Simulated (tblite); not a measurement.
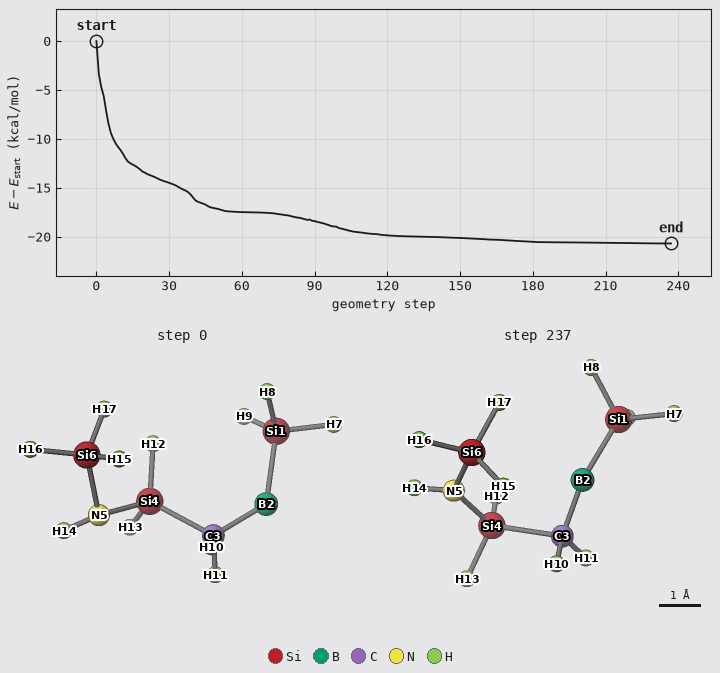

First and last geometry of a relaxation of CH₁₁BNSi₃ (multiplicity 2), with the history of the run. Style: ball-and-stick. Shown at a tilt.

These are results of GFN2-xTB geometry optimisation, gas phase (tblite 0.8.0), not measurements. 

What do the curves and the structures tell?

It converged. H12 moves most after the best rigid fit: 1.95 Å. By element the largest moves are H 1.95 Å, B 1.28 Å, Si 0.77 Å, N 0.73 Å, C 0.18 Å. Among the contacts that change: C3–Si4 1.840 → 1.922 Å, Si4–N5 1.785 → 1.722 Å, N5–Si6 1.787 → 1.747 Å, B2–C3 1.544 → 1.514 Å. Bond angles that change, for instance: Si4–N5–Si6 108.7° → 131.9°, B2–C3–Si4 116.7° → 105.1°, Si1–B2–C3 129.8° → 141.3°. Among other motions, groups turn about B2–C3 by about 90°, C3–Si4 by about 85°, Si1–B2 by about 60°. The energy falls by 20.7 kcal/mol in 237 geometry steps.

```tsv
step	E − E(0), kcal/mol
0	0.00
1	-3.35
2	-4.69
3	-5.60
4	-7.11
5	-8.46
6	-9.41
7	-10.01
8	-10.48
9	-10.83
10	-11.15
22	-13.69
34	-14.94
46	-16.87
58	-17.46
70	-17.55
82	-18.00
94	-18.66
106	-19.47
118	-19.81
129	-19.96
141	-20.03
153	-20.16
165	-20.30
177	-20.47
189	-20.56
201	-20.59
213	-20.62
225	-20.66
237	-20.68
```

Time and hardware: the GFN2-xTB geometry optimisation behind this (17 atoms in its input) took 1.5 s (wall time) on one thread of Arm Neoverse V2, with a peak memory of 0.18 GiB. The host was shared, so the time is rough.
